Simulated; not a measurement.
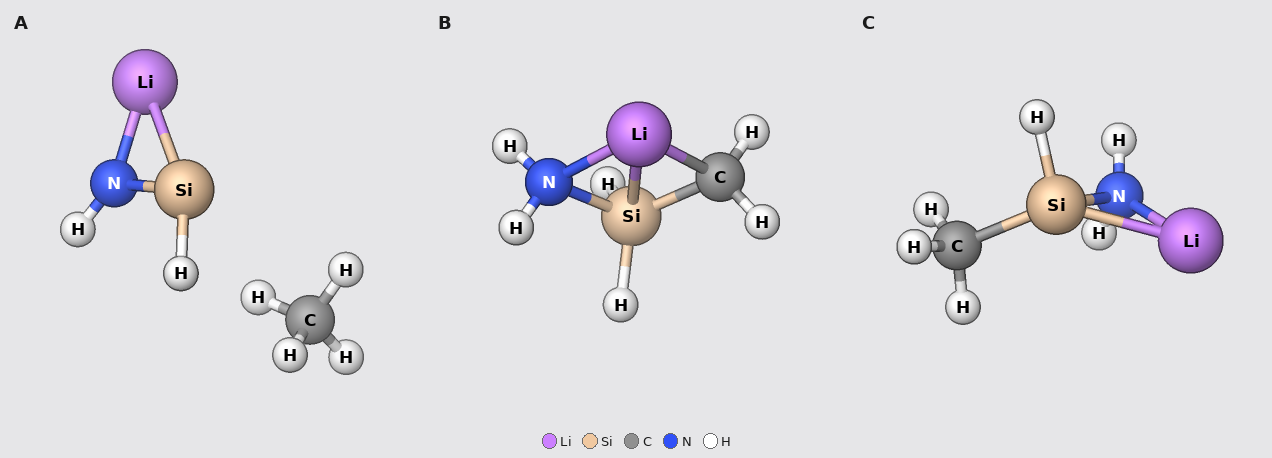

3 stationary structures of one formula. Geometries: PBE0-D4/def2-TZVP. Electronic energies: PBE0-D4/def2-TZVP, without zero-point energy. No frequency run is at hand to confirm each as a minimum. Each is one conformer, not always the lowest.

Question: Rank them by energy, lowest first.

Answer: B is lowest; C lies 6.7 kcal/mol above it, A lies 23.5 kcal/mol above it.

Timing: 3 timed runs behind this (inputs of 10 atoms) took 23 s to 3 min of wall time each, on 2 threads of Arm Neoverse V1. The hosts were shared, and the program was a development build.
